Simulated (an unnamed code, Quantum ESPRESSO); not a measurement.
# Band line-up of the ZnS/Si(110) superlattice, 5 + 5 layers, a = 5.351 Å, part 3 of 7

Aim: valence and conduction offsets of the ZnS/Si(110) superlattice, 5 + 5 layers, a = 5.351 Å from the line-up of mean potentials.

Quantum ESPRESSO 7.5; plane-wave DFT, LDA, GBRV ultrasoft pseudopotentials; cross-check by the unnamed code with PAW datasets.

So far. Step 3 (Ground state of bulk ZnS): The run needed 8 iterations to bring the estimated error under 1e-07 Ry.

### Step 7. Self-consistent run of bulk Si

System of this step: Si, diamond at a = 5.351 Å. It takes space group Fd-3m (No. 227, cubic). The conventional cell has a = 5.351 Å, b = 5.351 Å, c = 5.351 Å, α = 90.00°, β = 90.00°, γ = 90.00°. Nearest to Si lie 4 Si at 2.32 Å.

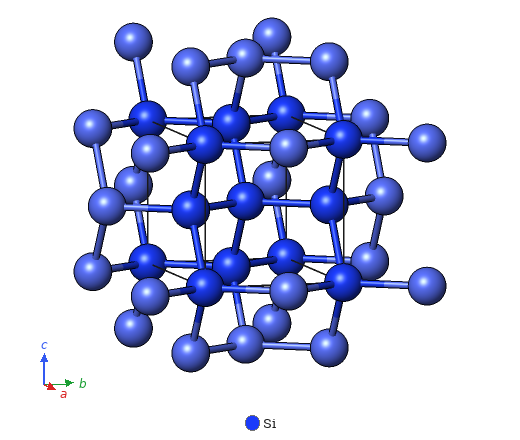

The cell of this step (silicon blue). Some periodic images of atoms are drawn too.

Contents of b.in:

```
&control
  prefix = 'b'
  outdir = './out'
  pseudo_dir = './pseudo'
  calculation = 'scf'
  tprnfor = .true.
/
&system
  ibrav = 0
  nat = 4
  ntyp = 1
  ecutwfc = 40
  ecutrho = 200
  occupations = 'smearing'
  smearing = 'fd'
  degauss = 0.002
/
&electrons
  conv_thr = 1e-07
  mixing_beta = 0.5
  electron_maxstep = 120
/
ATOMIC_SPECIES
  Si  28.0850  si_lda_v1.uspp.F.UPF
CELL_PARAMETERS angstrom
  5.35100000000000 0.00000000000000 0.00000000000000
  0.00000000000000 3.78372838612922 0.00000000000000
  0.00000000000000 0.00000000000000 3.78372838612922
ATOMIC_POSITIONS crystal
  Si  0.000000000000 0.000000000000 0.000000000000
  Si  0.250000000000 0.500000000000 0.000000000000
  Si  0.500000000000 0.500000000000 0.500000000000
  Si  0.750000000000 0.000000000000 0.500000000000
K_POINTS automatic
  6 8 8 0 0 0
```

The run is started by

```bash
OMP_NUM_THREADS=1 mpirun -n 4 pw.x -nk 4 -in b.in > b.out
```

The program printed:

```text
[banner, memory and clock lines left out]
Program PWSCF v.7.5 starts

          URL

     Found identity + ( -0.5000 -0.5000 -0.5000) symmetry
     This is a supercell, fractional translations are disabled
     Message from routine setup:
     using ibrav=0 with symmetry is DISCOURAGED, use correct ibrav instead

     G-vector sticks info

     bravais-lattice index     =            0
     lattice parameter (alat)  =      10.1119  a.u.
     unit-cell volume          =     516.9773 (a.u.)^3
     number of atoms/cell      =            4
     number of atomic types    =            1
     number of electrons       =        16.00
     number of Kohn-Sham states=           12
     kinetic-energy cutoff     =      40.0000  Ry
     charge density cutoff     =     200.0000  Ry
     scf convergence threshold =      1.0E-07
     mixing beta               =       0.5000
     number of iterations used =            8  plain     mixing
     Exchange-correlation= SLA  PZ   NOGX NOGC
                           (   1   1   0   0   0   0   0)

     celldm(1)=  10.111924  celldm(2)=   0.000000  celldm(3)=   0.000000
     celldm(4)=   0.000000  celldm(5)=   0.000000  celldm(6)=   0.000000

     crystal axes: (cart. coord. in units of alat)
               a(1) = (   1.000000   0.000000   0.000000 )
               a(2) = (   0.000000   0.707107   0.000000 )
               a(3) = (   0.000000   0.000000   0.707107 )

     reciprocal axes: (cart. coord. in units 2 pi/alat)
               b(1) = (  1.000000  0.000000  0.000000 )
               b(2) = (  0.000000  1.414214  0.000000 )
               b(3) = (  0.000000  0.000000  1.414214 )

     PseudoPot. # 1 for Si read from file:
     ./pseudo/si_lda_v1.uspp.F.UPF
     Pseudo is Ultrasoft + core correction, Zval =  4.0
     Generated by new atomic code, or converted to UPF format
     Using radial grid of  899 points,  6 beta functions with:
                l(1) =   0
                l(2) =   0
                l(3) =   1
                l(4) =   1
                l(5) =   2
                l(6) =   2
     Q(r) pseudized with  8 coefficients,  rinner =    0.900   0.900   0.900
                                                       0.900   0.900

     atomic species   valence    mass     pseudopotential
     Si                4.00    28.08500     Si( 1.00)

      8 Sym. Ops. (no inversion) found

   Cartesian axes

     site n.     atom                  positions (alat units)
         1        Si     tau(   1) = (   0.0000000   0.0000000   0.0000000  )
         2        Si     tau(   2) = (   0.2500000   0.3535534   0.0000000  )
         3        Si     tau(   3) = (   0.5000000   0.3535534   0.3535534  )
         4        Si     tau(   4) = (   0.7500000   0.0000000   0.3535534  )

     number of k points=    60  Fermi-Dirac smearing, width (Ry)=  0.0020
                       cart. coord. in units 2pi/alat
        k(    1) = (   0.0000000   0.0000000   0.0000000), wk =   0.0052083
        k(    2) = (   0.0000000   0.0000000   0.1767767), wk =   0.0208333
        k(    3) = (   0.0000000   0.0000000   0.3535534), wk =   0.0208333
        k(    4) = (   0.0000000   0.0000000   0.5303301), wk =   0.0208333
        k(    5) = (   0.0000000   0.0000000  -0.7071068), wk =   0.0104167
        k(    6) = (   0.0000000   0.1767767   0.1767767), wk =   0.0208333
        k(    7) = (   0.0000000   0.1767767   0.3535534), wk =   0.0416667
        k(    8) = (   0.0000000   0.1767767   0.5303301), wk =   0.0416667
        k(    9) = (   0.0000000   0.1767767  -0.7071068), wk =   0.0208333
        k(   10) = (   0.0000000   0.3535534   0.3535534), wk =   0.0208333
        k(   11) = (   0.0000000   0.3535534   0.5303301), wk =   0.0416667
        k(   12) = (   0.0000000   0.3535534  -0.7071068), wk =   0.0208333
        k(   13) = (   0.0000000   0.5303301   0.5303301), wk =   0.0208333
        k(   14) = (   0.0000000   0.5303301  -0.7071068), wk =   0.0208333
        k(   15) = (   0.0000000  -0.7071068  -0.7071068), wk =   0.0052083
        k(   16) = (   0.1666667   0.0000000   0.0000000), wk =   0.0104167
        k(   17) = (   0.1666667   0.0000000   0.1767767), wk =   0.0416667
        k(   18) = (   0.1666667   0.0000000   0.3535534), wk =   0.0416667
        k(   19) = (   0.1666667   0.0000000   0.5303301), wk =   0.0416667
        k(   20) = (   0.1666667   0.0000000  -0.7071068), wk =   0.0208333
        k(   21) = (   0.1666667   0.1767767   0.1767767), wk =   0.0416667
        k(   22) = (   0.1666667   0.1767767   0.3535534), wk =   0.0833333
        k(   23) = (   0.1666667   0.1767767   0.5303301), wk =   0.0833333
        k(   24) = (   0.1666667   0.1767767  -0.7071068), wk =   0.0416667
        k(   25) = (   0.1666667   0.3535534   0.3535534), wk =   0.0416667
        k(   26) = (   0.1666667   0.3535534   0.5303301), wk =   0.0833333
        k(   27) = (   0.1666667   0.3535534  -0.7071068), wk =   0.0416667
        k(   28) = (   0.1666667   0.5303301   0.5303301), wk =   0.0416667
        k(   29) = (   0.1666667   0.5303301  -0.7071068), wk =   0.0416667
        k(   30) = (   0.1666667  -0.7071068  -0.7071068), wk =   0.0104167
        k(   31) = (   0.3333333   0.0000000   0.0000000), wk =   0.0104167
        k(   32) = (   0.3333333   0.0000000   0.1767767), wk =   0.0416667
        k(   33) = (   0.3333333   0.0000000   0.3535534), wk =   0.0416667
        k(   34) = (   0.3333333   0.0000000   0.5303301), wk =   0.0416667
        k(   35) = (   0.3333333   0.0000000  -0.7071068), wk =   0.0208333
        k(   36) = (   0.3333333   0.1767767   0.1767767), wk =   0.0416667
        k(   37) = (   0.3333333   0.1767767   0.3535534), wk =   0.0833333
        k(   38) = (   0.3333333   0.1767767   0.5303301), wk =   0.0833333
        k(   39) = (   0.3333333   0.1767767  -0.7071068), wk =   0.0416667
        k(   40) = (   0.3333333   0.3535534   0.3535534), wk =   0.0416667
        k(   41) = (   0.3333333   0.3535534   0.5303301), wk =   0.0833333
        k(   42) = (   0.3333333   0.3535534  -0.7071068), wk =   0.0416667
        k(   43) = (   0.3333333   0.5303301   0.5303301), wk =   0.0416667
        k(   44) = (   0.3333333   0.5303301  -0.7071068), wk =   0.0416667
        k(   45) = (   0.3333333  -0.7071068  -0.7071068), wk =   0.0104167
        k(   46) = (  -0.5000000   0.0000000   0.0000000), wk =   0.0052083
        k(   47) = (  -0.5000000   0.0000000   0.1767767), wk =   0.0208333
        k(   48) = (  -0.5000000   0.0000000   0.3535534), wk =   0.0208333
        k(   49) = (  -0.5000000   0.0000000   0.5303301), wk =   0.0208333
[...]
8.7269   8.8262  10.1215  10.9068

          k = 0.1667 0.1768 0.5303 (  2205 PWs)   bands (ev):

    -4.3044  -2.6402  -0.4060   1.5139   2.4855   3.9574   4.2400   4.8869
     8.6732   9.3875  10.0420  10.4385

          k = 0.1667 0.1768-0.7071 (  2210 PWs)   bands (ev):

    -3.4531  -3.4531   0.3282   0.3282   3.2184   3.2184   4.5016   4.5016
     9.1001   9.1001  10.0363  10.0363

          k = 0.1667 0.3536 0.3536 (  2203 PWs)   bands (ev):

    -4.5550  -2.1212  -0.5549   2.0376   2.5209   3.2329   4.0293   4.7835
     8.1838   9.7344   9.9349  10.9267

          k = 0.1667 0.3536 0.5303 (  2205 PWs)   bands (ev):

    -3.8860  -2.2281  -0.5705   1.3450   2.1540   3.5847   3.6039   4.2086
     7.8468   8.5450   9.5397  11.0574

          k = 0.1667 0.3536-0.7071 (  2200 PWs)   bands (ev):

    -3.0303  -3.0303   0.1925   0.1926   2.7933   2.7933   3.9828   3.9828
     7.8494   7.8494  10.0890  10.0891

          k = 0.1667 0.5303 0.5303 (  2212 PWs)   bands (ev):

    -3.2119  -1.7140  -1.0745   0.5613   2.1521   3.3209   3.6426   3.7095
     7.5272   7.6290   8.3996   9.7339

          k = 0.1667 0.5303-0.7071 (  2212 PWs)   bands (ev):

    -2.3453  -2.3453  -0.4728  -0.4727   2.7054   2.7055   3.6965   3.6965
     7.2981   7.2981   8.6668   8.6668

          k = 0.1667-0.7071-0.7071 (  2220 PWs)   bands (ev):

    -1.4458  -1.4458  -1.4458  -1.4458   3.1670   3.1670   3.1670   3.1671
     7.6556   7.6556   7.6556   7.6556

          k = 0.3333 0.0000 0.0000 (  2204 PWs)   bands (ev):

    -5.2913  -3.8163   1.4173   3.9562   3.9562   4.4569   5.2254   5.2254
     7.0516   8.0983   8.3100  10.8369

          k = 0.3333 0.0000 0.1768 (  2203 PWs)   bands (ev):

    -5.1546  -3.7012   1.1650   3.4744   3.4847   4.0598   5.2817   5.4576
     7.5904   8.7199   9.0422  10.0022

          k = 0.3333 0.0000 0.3536 (  2203 PWs)   bands (ev):

    -4.7543  -3.3977   0.3058   1.9468   3.3339   4.3545   5.4016   5.5801
     8.1113   8.6171   9.8064  10.2477

          k = 0.3333 0.0000 0.5303 (  2211 PWs)   bands (ev):

    -4.1322  -3.1350  -0.5300   0.5572   3.7895   4.7808   5.2773   5.4313
     8.2635   8.5838   9.8716   9.9597

          k = 0.3333 0.0000-0.7071 (  2214 PWs)   bands (ev):

    -3.4376  -3.4376  -0.4243  -0.4242   4.5342   4.5342   5.2052   5.2052
     8.5991   8.5991   9.7993   9.7993

          k = 0.3333 0.1768 0.1768 (  2197 PWs)   bands (ev):

    -5.0178  -3.5846   1.0205   3.1082   3.2141   3.9867   4.3459   5.9383
     8.4595   9.4045   9.4154   9.7616

          k = 0.3333 0.1768 0.3536 (  2212 PWs)   bands (ev):

    -4.6168  -3.2754   0.3279   1.9758   2.8495   4.2133   4.2559   5.7297
     9.1861   9.2492   9.9456  10.2235

          k = 0.3333 0.1768 0.5303 (  2211 PWs)   bands (ev):

    -3.9932  -2.9997  -0.4690   0.6208   3.2631   4.4642   4.5572   5.0629
     8.8355   9.1463   9.7111   9.7964

          k = 0.3333 0.1768-0.7071 (  2212 PWs)   bands (ev):

    -3.2962  -3.2961  -0.3586  -0.3586   3.9938   3.9938   4.7814   4.7814
     8.6377   8.6377  10.0759  10.0759

          k = 0.3333 0.3536 0.3536 (  2208 PWs)   bands (ev):

    -4.2136  -2.9432   0.1537   1.7187   2.1054   3.2160   4.3034   5.1544
     8.9315   9.6666   9.8623  11.1290

          k = 0.3333 0.3536 0.5303 (  2217 PWs)   bands (ev):

    -3.5843  -2.6114  -0.4048   0.6830   2.2186   3.1438   4.3957   4.3975
     8.1386   8.9308  10.4280  11.0853

          k = 0.3333 0.3536-0.7071 (  2208 PWs)   bands (ev):

    -2.8777  -2.8777  -0.2664  -0.2664   2.8100   2.8100   4.2491   4.2491
     8.1850   8.1850  11.2705  11.2705

          k = 0.3333 0.5303 0.5303 (  2218 PWs)   bands (ev):

    -2.9403  -2.0969  -0.6730   0.2550   1.8449   2.5781   3.5705   3.9991
     7.8630   9.1565   9.7474  11.3090

          k = 0.3333 0.5303-0.7071 (  2212 PWs)   bands (ev):

    -2.2061  -2.2061  -0.5517  -0.5517   2.2570   2.2570   3.4420   3.4420
     8.3813   8.3813  10.2896  10.2896

          k = 0.3333-0.7071-0.7071 (  2196 PWs)   bands (ev):

    -1.3522  -1.3521  -1.3521  -1.3521   2.6360   2.6360   2.6360   2.6360
     9.1420   9.1420   9.1420   9.1420

          k =-0.5000 0.0000 0.0000 (  2188 PWs)   bands (ev):

    -4.6705  -4.6705   2.9523   2.9523   4.5023   4.5023   4.5023   4.5023
     7.4848   7.4848   9.5077   9.5078

          k =-0.5000 0.0000 0.1768 (  2184 PWs)   bands (ev):

    -4.5414  -4.5413   2.3609   2.3609   4.3839   4.3839   4.5898   4.5898
     8.1097   8.1097  10.0693  10.0693

          k =-0.5000 0.0000 0.3536 (  2210 PWs)   bands (ev):

    -4.1726  -4.1726   1.0563   1.0563   4.5810   4.5810   4.8247   4.8247
     8.6812   8.6812  10.1614  10.1614

          k =-0.5000 0.0000 0.5303 (  2230 PWs)   bands (ev):

    -3.6567  -3.6567  -0.1654  -0.1654   4.9941   4.9941   5.1062   5.1062
     8.4537   8.4537   9.6735   9.6735

          k =-0.5000 0.0000-0.7071 (  2208 PWs)   bands (ev):

    -3.3433  -3.3432  -0.7282  -0.7282   5.2428   5.2428   5.2429   5.2429
     8.0609   8.0609   9.7594   9.7595

          k =-0.5000 0.1768 0.1768 (  2192 PWs)   bands (ev):

    -4.4118  -4.4117   2.1332   2.1332   3.6227   3.6227   4.9919   4.9919
     8.8709   8.8709  10.4261  10.4263

          k =-0.5000 0.1768 0.3536 (  2204 PWs)   bands (ev):

    -4.0412  -4.0412   1.0938   1.0938   3.5079   3.5079   5.1964   5.1964
     9.4279   9.4279   9.7937   9.7937

          k =-0.5000 0.1768 0.5303 (  2222 PWs)   bands (ev):

    -3.5209  -3.5208  -0.0886  -0.0885   3.9202   3.9202   5.1690   5.1690
     8.8490   8.8491  10.0717  10.0720

          k =-0.5000 0.1768-0.7071 (  2204 PWs)   bands (ev):

    -3.2024  -3.2024  -0.6491  -0.6491   4.2722   4.2723   4.9689   4.9689
     8.8166   8.8166   9.5645   9.5645

          k =-0.5000 0.3536 0.3536 (  2234 PWs)   bands (ev):

    -3.6639  -3.6639   0.9032   0.9032   2.5275   2.5275   5.1007   5.1007
     8.8720   8.8720  11.3128  11.3129

          k =-0.5000 0.3536 0.5303 (  2204 PWs)   bands (ev):

    -3.1261  -3.1261   0.0405   0.0405   2.6031   2.6031   4.6031   4.6031
     8.8807   8.8807  10.5786  10.5787

          k =-0.5000 0.3536-0.7071 (  2216 PWs)   bands (ev):

    -2.7866  -2.7866  -0.4924  -0.4924   2.8822   2.8822   4.2126   4.2126
     9.5081   9.5081   9.5593   9.5593

          k =-0.5000 0.5303 0.5303 (  2204 PWs)   bands (ev):

    -2.5389  -2.5389  -0.2013  -0.2013   2.0216   2.0216   3.7613   3.7613
     9.2741   9.2741  11.0133  11.0133

          k =-0.5000 0.5303-0.7071 (  2224 PWs)   bands (ev):

    -2.1237  -2.1237  -0.6141  -0.6141   2.1355   2.1355   3.2444   3.2444
     9.9260   9.9260  10.3095  10.3095

          k =-0.5000-0.7071-0.7071 (  2248 PWs)   bands (ev):

    -1.3011  -1.3011  -1.3011  -1.3011   2.4098   2.4098   2.4098   2.4098
    10.6666  10.6666  10.6666  10.6667

     the Fermi energy is     6.6804 ev

!    total energy              =     -38.51969423 Ry
     estimated scf accuracy    <          2.2E-09 Ry
     smearing contrib. (-TS)   =      -0.00000037 Ry
     internal energy E=F+TS    =     -38.51969386 Ry

     The total energy is F=E-TS. E is the sum of the following terms:
     one-electron contribution =      10.77233687 Ry
     hartree contribution      =       2.15306510 Ry
     xc contribution           =     -17.35118273 Ry
     ewald contribution        =     -34.09391310 Ry

     convergence has been achieved in   7 iterations

     Forces acting on atoms (cartesian axes, Ry/au):

     atom    1 type  1   force =     0.00000000    0.00000000    0.00000000
     atom    2 type  1   force =     0.00000582    0.00000000    0.00000000
     atom    3 type  1   force =     0.00000000    0.00000000    0.00000000
     atom    4 type  1   force =    -0.00000582    0.00000000    0.00000000

     Total force =     0.000008     Total SCF correction =     0.000006
     SCF correction compared to forces is large: reduce conv_thr to get better values

     XML data file, charge density, pseudopotentials, collected wavefunctions

```

This step gave:

```
free energy  : -524.0871 eV
Fermi energy : 6.680 eV
```

(Part 3 of 7 ends here.)

[Logs are printed without paths, hosts, clocks, repeated set-up lines and the standing remarks that a program may print on its own settings, such as how far it seeks lower states.]

[Hosts, paths, dates, database ids (printed as entryN), source tags and the programs' standing remarks are cut or masked in the printed files.]

[Maps of the electrostatic potential energy from the unnamed code leave out the sawtooth potential of an applied field or a dipole correction, so their vacuum need not be flat; planar profiles and work functions include it.]
